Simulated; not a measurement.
# Li on the Ni(111) surface

Li atoms on one face of a Ni(111) slab of four planes, one for every four atoms of the outermost plane. The atoms were relaxed with LDA. Deeper planes are drawn paler.

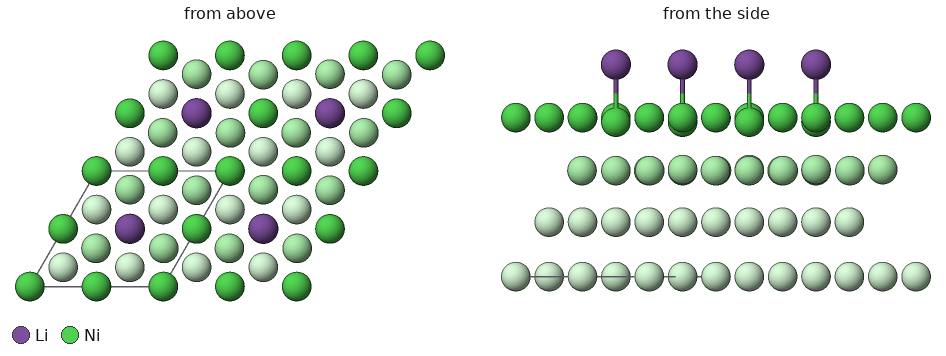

Each Li sits on top of one atom, 2.02 Å above the outermost plane of Ni, with Li–Ni distances of 2.15 Å. Whether another site would be lower in energy isn't told by this run.

Run time: 12 min on 4 threads of Arm Neoverse V1, shared host (relaxation of atoms and DOS, LDA, spin-polarised, LiNi16, 17 atoms, k-mesh 7×7×1, cutoff 420 eV).
